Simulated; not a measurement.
# Layer-resolved density of states of Y/Cu(110)

The density of states of Y/Cu(110), projected onto the atoms of each layer (PBE, 4 × 6 k-points in the plane). Symbols along the top name the layers, the dashed line is the Fermi level. The brightest or darkest 1 % of values share one colour.

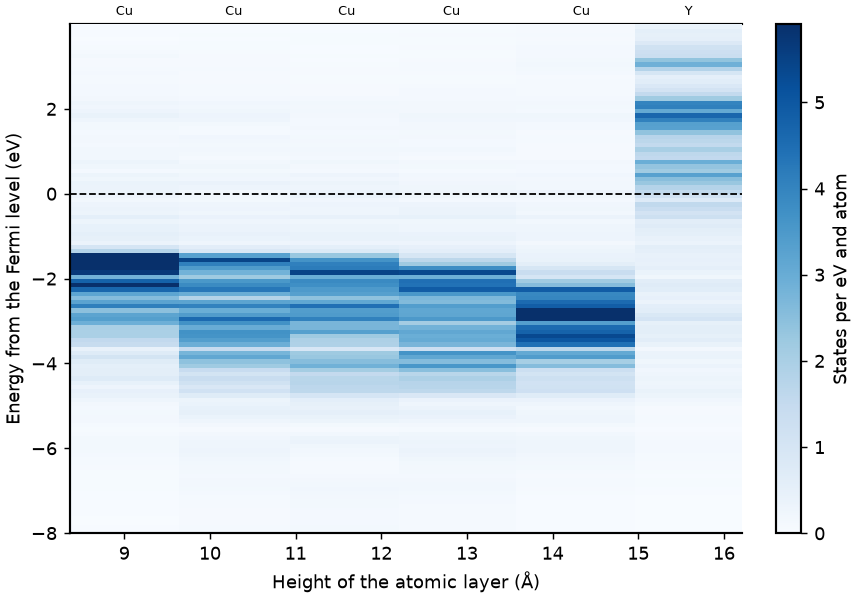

Within 1 eV of the Fermi level the Y layer at 15.6 Å has the most states, 1.60 per eV and atom, and the Cu layer at 14.3 Å the fewest, 0.21. There is one Y atom to 18.4 Å² of surface. Y sits on the upper face alone. The lower face is bare.

Values given without a source come from calculations.

Measured cost: 20 min on 4 threads of Arm Neoverse V2, shared host (relaxation of atoms and DOS, PBE, YCu10, 22 atoms, k-mesh 4×6×1, cutoff 420 eV).
